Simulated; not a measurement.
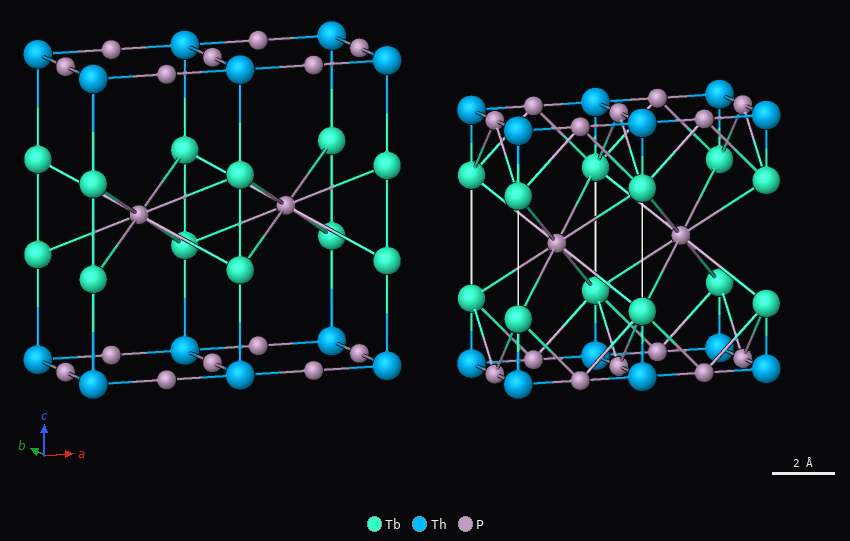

Two geometries of crystalline Tb₂ThP₃ (a generated structure, set up in P4/mmm) (coarse preliminary run), drawn at one scale. One is the start of a relaxation, the other its converged end. The picture is a ball-and-stick view of the cell of the calculation, repeated 2 × 1 × 1 with one cell outlined, seen slightly off an axis.

Theory: DFT PBE, scalar-relativistic, plane waves, PAW; 4f electrons in the core of a trivalent norm-conserving potential. (plane-wave cutoff 690 eV; k-point mesh 4 × 4 × 2; occupations gaussian; smearing width 0.1 eV; no spin polarisation; cell and atoms relaxed; force threshold 0.04 eV/Å; at most 70 steps)

> Which one is relaxed?

The left one is the relaxed one. The largest moves relative to the cell, 0.87 Å, are those of Tb atoms. P and Th stay in place. The volume changes by +69.1 %, with a = b 4.277 → 5.068 Å (+18.5 %), c 8.305 → 10.000 Å (+20.4 %). Some distances before and after: Tb–Th 2.138 → 3.442 Å, P–Tb 3.024 → 4.274 Å, Tb–Tb 4.029 → 3.116 Å, P–Th 2.138 → 2.534 Å. New near contacts form, among them: Tb–Tb (4.03 → 3.12 Å). Near contacts open, among them: P–Tb (3.02 → 4.27 Å). The space group stays P4/mmm (No. 123). The energy falls by 2765 meV per atom in 10 accepted moves (13 points after the start). Largest force component: 19 eV/Å at the start, 0.0017 eV/Å at the end. The pressure goes from 52.12 to 0.02 GPa. The line search rejected the trial step at point 8 of the run, counted from 0. The SCF was repeated twice at an unchanged geometry on a basis and grid sized afresh for the cell, which shifted the energy by 26.3 meV per atom at most.

Limits of the set-up: the k-point mesh may be coarse for a cell with partly filled bands.

Time and hardware: the PBE cell relaxation behind this (6 atoms in its input) needed 3 min of wall time on one thread of Arm Neoverse V1, with a peak memory of 0.66 GiB. Launch command: `dft run input.yaml --threads 1 --pin off --max-ram 2560MiB --backend cpu --events-out ev --progress --plain --runs-dir out`. The host was shared, so the time is rough. The program was a development build.
